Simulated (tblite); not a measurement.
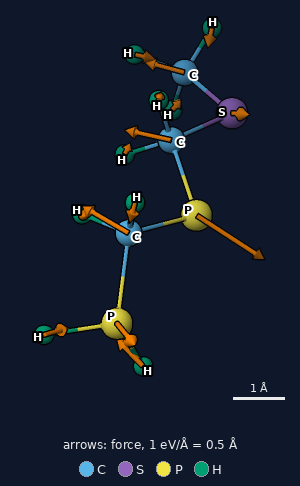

Starting geometry of C3H9P2S (charge −1) with the computed forces as orange arrows. A ball-and-stick model, seen from a free direction.

These are results of GFN2-xTB geometry optimisation, gas phase in tblite 0.8.0, not measurements. 

Q: Is this structure relaxed? If not, where do the atoms go?

A: It isn't relaxed: the largest force vector, on a P atom, is 3.32 eV/Å. The final displacements have little in common with the starting forces (cosine between the two patterns 0.02). The energy falls by 1.533 eV in 156 geometry steps. The largest move after the best rigid fit is that of an H atom, 1.82 Å. By element the largest moves are H 1.82 Å, P 1.80 Å, C 1.12 Å, S 0.48 Å. Among the contacts that change: P–P 3.051 → 2.738 Å, C–P 1.806 → 1.862 Å, H–P 1.444 → 1.392 Å, C–H 1.125 → 1.093 Å. Bond angles that change, for instance: H–P–H 108.5° → 89.3°, C–P–H 113.5° → 95.1°, P–C–P 113.3° → 95.7°. Among other motions, groups turn about C–P by about 125°, C–S by about 100°, C–S by about 50°. Cost: 1.8 s on 1 thread of Arm Neoverse N1, with other jobs on the host.
